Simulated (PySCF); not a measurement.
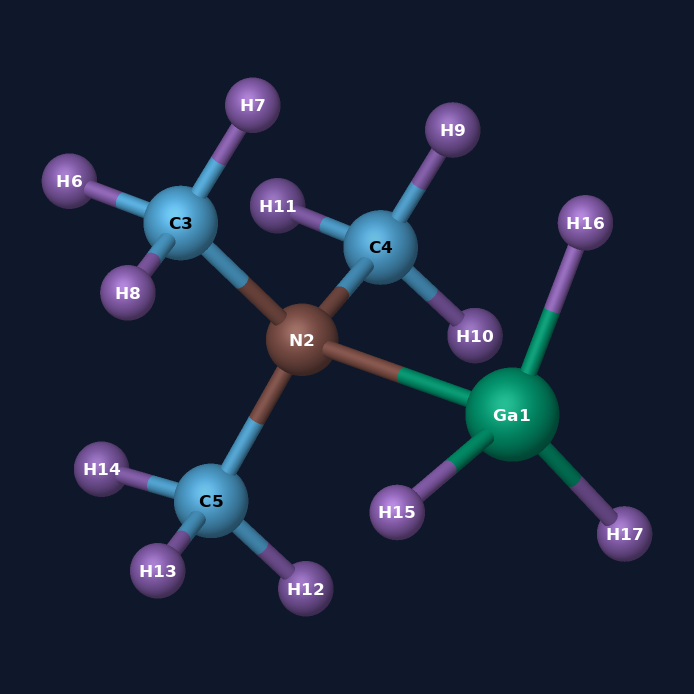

The computed structure is the end point of a PBE0-D3(BJ)/def2-SVP optimisation. No frequency run is at hand to confirm it as a minimum. Method: PBE/pcJ-1 (pcSseg-1 on Ga) indirect spin-spin coupling, non-relativistic, gas phase (PySCF 2.14.0). Isotopes: 13C, 1H, 15N.

Give the spin–spin coupling constants of these pairs, with the number of bonds between them: N2/H8, N2/H16, N2/H13, N2/H14.

```
   pair  bonds apart  J (Hz)
 N2, H8            2    −1.5
N2, H16            2    −3.0
N2, H13            2    −1.5
N2, H14            2     0.6
```

Run time: the PBE/pcJ-1 Ga:pcSseg-1 indirect spin-spin coupling run behind this (17 atoms in its input) took 2.2 min (wall time) on one thread of Intel Xeon at 2.5 GHz, with a peak memory of 1.4 GiB. The host was shared with other jobs.
